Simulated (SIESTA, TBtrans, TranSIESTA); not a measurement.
# Transport through 4 layers of Pd in Ag(100), on the host's in-plane sites (relaxed at zero bias, lead layers held), part 4 of 4

Which level of theory is enough for the transmission of 4 layers of Pd in Ag(100), on the host's in-plane sites (relaxed at zero bias, lead layers held)? The current runs along the third cell vector; the first and last atoms are layers of the leads.

SIESTA 5.4.2, TranSIESTA 5.4.2 and TBtrans 5.4.2; PBE, numerical atomic orbitals (DZP), PseudoDojo norm-conserving files converted to PSML; other levels are named step by step (the session's first sound run).

So far, conductance (G₀): step 5 (transmission at zero bias, case PBE, DZP) 0.557; step 7 (case periodic cell) 0.557; step 9 (LDA PseudoDojo norm-conserving, case functional LDA) 0.565; step 11 (case energy shift 0.02 Ry) 0.561.

In doubt: a PseudoDojo file used here is known to give poor structures and forces (step 13), which bears on pressures, cells, forces and phonons.

### Step 13. T(E) at 0 V, case two zetas on s and p semicore shells

This step: PBE, numerical atomic orbitals (DZP), PseudoDojo norm-conserving files converted to PSML; open system by non-equilibrium Green functions (TBtrans 5.4.2).

TBT.fdf

```
TS.Voltage 0 eV
%block TBT.k
  18 0 0 0.0
  0 18 0 0.0
  0 0 1 0.0
%endblock TBT.k
%block TBT.Contour.line
  from -1.02 eV to 1.02 eV
  delta 0.04 eV
  method mid-rule
%endblock TBT.Contour.line
TBT.T.Bulk true
TBT.DOS.Gf true
TBT.T.Eig 0
TBT.Elecs.Eta 0.0001 eV
%include DEV.fdf
```

The run is started by

```bash
$ OMP_NUM_THREADS=1 mpirun -n 4 tbtrans TBT.fdf > semicore.tbt0.out
```

The log of the run:

```text
[set-up: chosen lines alone; mixer, timer, moment and ruler lines and repeats of a warning are left out throughout]
                           *  WELCOME TO TBtrans  *
reinit: Reading from file TBT.fdf
reinit: System Label: DEV
tbt: Number of transport k-points = 164
tbt: Electronic temperature (reference)             =  300.0000 K
tbt: No applied bias
tbt:           >> Electrodes <<
tbt: >> Left
tbt:   Chemical shift                               =    0.000000 eV
tbt:   Electronic temperature                       =  300.000000 K
[...]
tbt:   Electronic temperature                       =  300.000000 K
tbt:   Electrode self-energy imaginary Eta          =  0.1000E-03 eV
ts:              >> TBtrans contour <<
 Left principal cell is perfect!
 Right principal cell is perfect!
Region (8): [A]-device
  [ 5 -- 12 ]
  [ 1 -- 4 ]
  [ 5 -- 8 ]
  [ 13 -- 16 ]
  [ 9 -- 12 ]
Region (3): [TRI] device region
tbt: [memory] sum of electrode and sparse: 6.697 MB
tbt: Estimated file size of DEV.TBT.nc: 11.848 MB
[...]
Currents (ensure entire Fermi function window):
Left -> Right, V [V] / I [A]:  0.00000     V /  0.00000     A
Left -> Right, V [V] / P [W]:  0.00000     V /  0.00000     W
```

Run time: 3 min. Hardware: 4 MPI ranks of Arm Neoverse V1, shared host; peak memory 0.24 GiB.

One spin. Transmission against energy, zero at the Fermi level:

| energy (eV) | transmission |
| --- | --- |
| -1.000 | 0.409 |
| -0.880 | 0.425 |
| -0.760 | 0.459 |
| -0.640 | 0.471 |
| -0.520 | 0.596 |
| -0.400 | 0.637 |
| -0.320 | 0.642 |
| -0.280 | 0.599 |
| -0.160 | 0.532 |
| -0.120 | 0.591 |
| -0.040 | 0.579 |
| 0.000 | 0.523 |
| 0.040 | 0.586 |
| 0.160 | 0.625 |
| 0.280 | 0.681 |
| 0.400 | 0.705 |
| 0.520 | 0.720 |
| 0.640 | 0.724 |
| 0.760 | 0.715 |
| 0.880 | 0.733 |
| 1.000 | 0.770 |

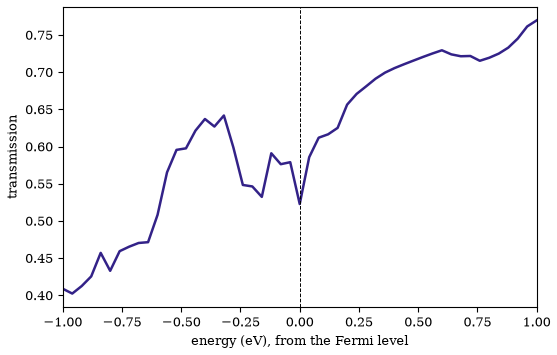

Transmission, plotted against energy.

The conductance is 0.563 G0, 1.1 % over that of the case PBE, DZP. Per area that is a resistance of 0.00197 Ω µm², or 0.747 fΩ m² once the contact resistance of the lead's 0.9065 channels (thermal mean) is taken off.

### Step 14. Levels compared

This step: transmission of one junction over levels of basis, functional and code, with cost (SIESTA post-processed).

The levels are set side by side. They share one geometry, unless a row names other leads, so they differ by the settings that each row names.

Times from shared hosts. Ladder, by row:

| level | program | T at E_F, sum over listed spins | conductance (G0) | r.m.s. of T(E) from the first row | core-minutes, all zero-bias steps |
| --- | --- | --- | --- | --- | --- |
| PBE, DZP | TBtrans | 0.5185 | 0.5572 | 0 | 24.93 |
| periodic cell | TBtrans | 0.5185 | 0.5573 | 0.001646 | 16.62 |
| functional LDA | TBtrans | 0.5267 | 0.5648 | 0.01194 | 28.88 |
| energy shift 0.02 Ry | TBtrans | 0.5188 | 0.561 | 0.01062 | 23.66 |
| two zetas on s and p semicore shells | TBtrans | 0.5228 | 0.5634 | 0.01023 | 47.48 |

1e-10 stands for smaller values and for energies where a level's lead has no channel. Table of transmission by energy, zero at the Fermi level:

| energy (eV) | PBE, DZP | periodic cell | functional LDA | energy shift 0.02 Ry | two zetas on s and p semicore shells |
| --- | --- | --- | --- | --- | --- |
| -1.0000 | 0.411 | 0.412 | 0.396 | 0.404 | 0.409 |
| -0.7600 | 0.466 | 0.468 | 0.481 | 0.464 | 0.459 |
| -0.5200 | 0.598 | 0.599 | 0.595 | 0.594 | 0.596 |
| -0.3200 | 0.663 | 0.663 | 0.664 | 0.663 | 0.642 |
| -0.2400 | 0.554 | 0.552 | 0.571 | 0.545 | 0.548 |
| -0.1200 | 0.584 | 0.583 | 0.591 | 0.589 | 0.591 |
| 0.0000 | 0.518 | 0.518 | 0.527 | 0.519 | 0.523 |
| 0.2400 | 0.659 | 0.659 | 0.674 | 0.671 | 0.671 |
| 0.4800 | 0.708 | 0.708 | 0.717 | 0.717 | 0.716 |
| 0.7600 | 0.710 | 0.710 | 0.717 | 0.717 | 0.715 |
| 1.0000 | 0.761 | 0.761 | 0.774 | 0.766 | 0.770 |

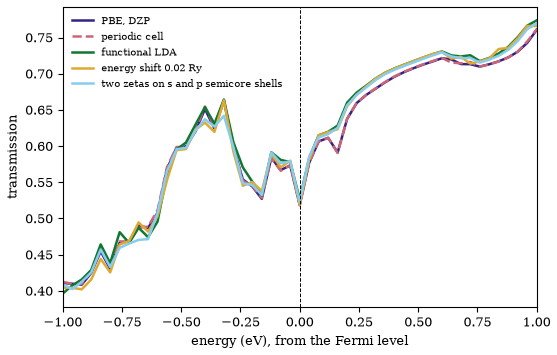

Transmission against energy.

### Step 15. Results

| Property | Result |
| --- | --- |
| conductance, PBE, DZP | 0.557 G₀ |
| conductance, periodic cell | 0.557 G₀ |
| conductance, functional LDA | 0.565 G₀ |
| conductance, energy shift 0.02 Ry | 0.561 G₀ |
| conductance, two zetas on s and p semicore shells | 0.563 G₀ |
| largest force component left on a free atom in the relaxation shown, at its settings | 0.0218 eV/Å |

In words: The conductance is 0.557 G0 by PBE, DZP and spans 0.557 (PBE, DZP) to 0.565 G0 (functional LDA) over the 5 levels of the ladder counted here; side tests aren't counted. So the choice hardly matters here. In the case PBE, DZP the junction passes 61 % of what the lead's channels allow. Among rungs that give a conductance the cost spans 17 to 47 core-minutes on shared hosts, where costs within about 30 % count as alike and the number of cycles enters too; among the ladder's rungs the cheapest within 10 % of the conductance by PBE, DZP is periodic cell, a match at the Fermi level that need not hold over the whole curve. In the case energy shift 0.02 Ry T(E) doesn't run one way near the Fermi level; it lies from 0.52 to 0.61 within 0.08 eV. The transverse mesh and the energy step were not refined, so the conductance is not shown to be converged. TranSIESTA warns that the electrodes have fewer than the 20 k-points along the current that it recommends. The film keeps the host's in-plane lattice and layer stacking, a strained phase that need not be stable. Of the session's 20 records, 7 are not shown: repeated electrode runs and relaxations, cycles of the same form as earlier ones, some side tests of settings, or summaries that rest on unsound runs.

[Logs are printed without paths, hosts, clocks, repeated set-up lines and the standing remarks that a program may print on its own settings, such as how far it seeks lower states.]

[Hosts, paths, dates, database ids (printed as entryN), source tags and the programs' standing remarks are cut or masked in the printed files.]

[The hand estimate by Mott's formula is printed only where it lies within 25 % of the full integral.]
